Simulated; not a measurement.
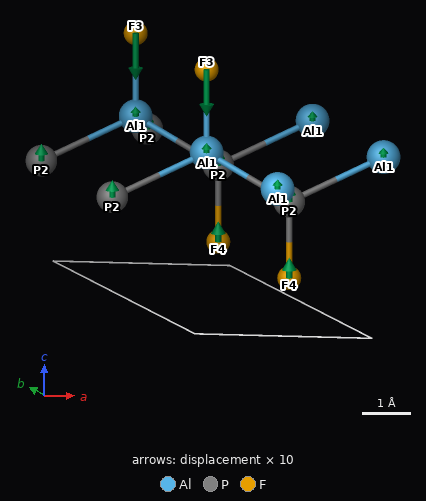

This is a relaxation of a slab of composition AlPF2 (coarse preliminary run). The starting structure is drawn; green arrows show the displacements (the part carried along by the change of the cell is left out), magnified 10 times.

The picture is a ball-and-stick view of the 1 × 2 repeat of the cell, outlined in the plane, without the vacuum, seen slightly off an axis.

Theory: DFT PBE+D3(BJ), scalar-relativistic, plane waves, PAW.

Input file:
```yaml
crystal:
  lattice:
    - [3.72324, 0.0, 0.0]
    - [-1.86162, 3.2244204244, 0.0]
    - [0.0, 0.0, 32.0]
  atoms:
    - { symbol: Al, position: [0.3333333333, 0.6666666667, 0.511875] }
    - { symbol: P, position: [0.6666666667, 0.3333333333, 0.488125] }
    - { symbol: F, position: [0.3333333333, 0.6666666667, 0.5675] }
    - { symbol: F, position: [0.6666666667, 0.3333333333, 0.436875] }
  periodic: [true, true, false]
basis:
  ecutwfc: 420
kpoints:
  mp_grid: { grid: [6, 6, 1] }
hamiltonian:
  xc: pbe
  dispersion: d3bj
scf:
  occupations: { method: gaussian, width: 0.1 }
output:
  forces: true
  stress: true
  eigenvalues: true
relax:
  adjacent_minimum: "off"
  f_tol: 0.05
  max_steps: 80
  cell: { stress_2d_tol: 0.02 }
```

### What happened in the run?

The atom that moves furthest relative to the cell and the layer's centre is F3 (0.10 Å along the normal (−c)). By element the largest moves are F 0.10 Å, P 0.04 Å, Al 0.02 Å. In the plane the drawn cell goes a 3.723 → 3.973 Å (+6.7 %), b 7.446 → 7.946 Å (+6.7 %). Some distances before and after: Al1–P2 2.280 → 2.411 Å, Al1–F3 1.780 → 1.658 Å, P2–F4 1.640 → 1.633 Å. After 8 accepted moves (12 points after the start) the energy has fallen by 0.429 eV per cell of the calculation. Largest force component: 3.3 eV/Å at the start, 0.0006 eV/Å at the end. The line search rejected the trial step at point 3 of the run. At 3 points the geometry stayed and the basis and grid were re-selected for the new cell (energy shift of 43.1 meV per cell of the calculation at most each time). The run took about 2.2 core-minutes on a shared host.
